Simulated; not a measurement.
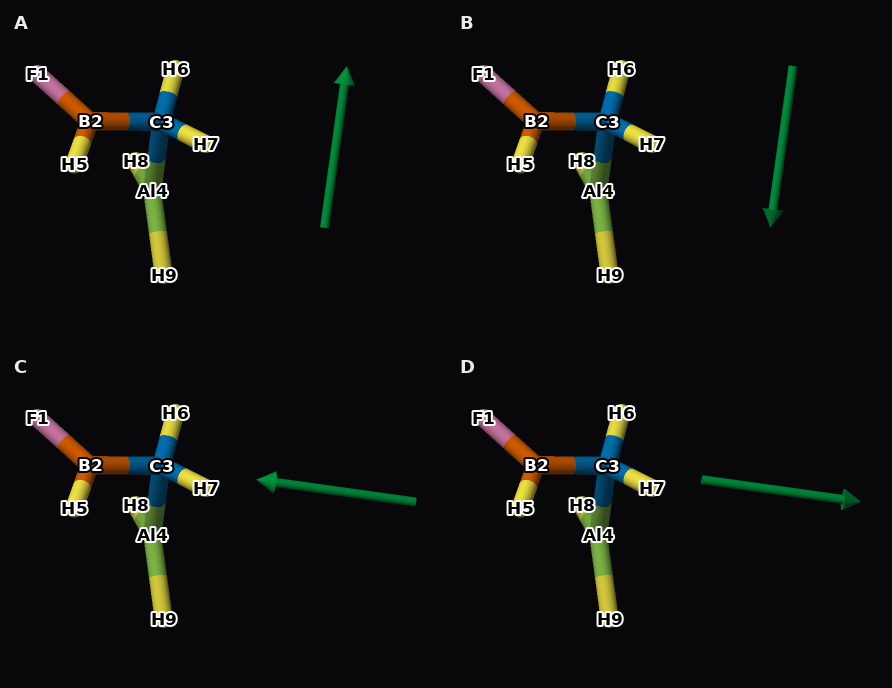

The same molecule four times, each with an arrow. Computed geometry: PBE-D4/def2-SVP optimisation. No frequency run is at hand to confirm it as a minimum. Method: RKS PBE-D4/def2-SVP.

Which arrow points along the dipole moment, from the negative to the positive end?

D. The dipole moment is 1.52 D; it points from the side of F1 to the side of H7, H9 (the outermost atoms at the two ends).

The run behind this (9 atoms in its input) needed 28 s (wall time) on 2 threads of Arm Neoverse V2. The host was shared, and the program was a development build.
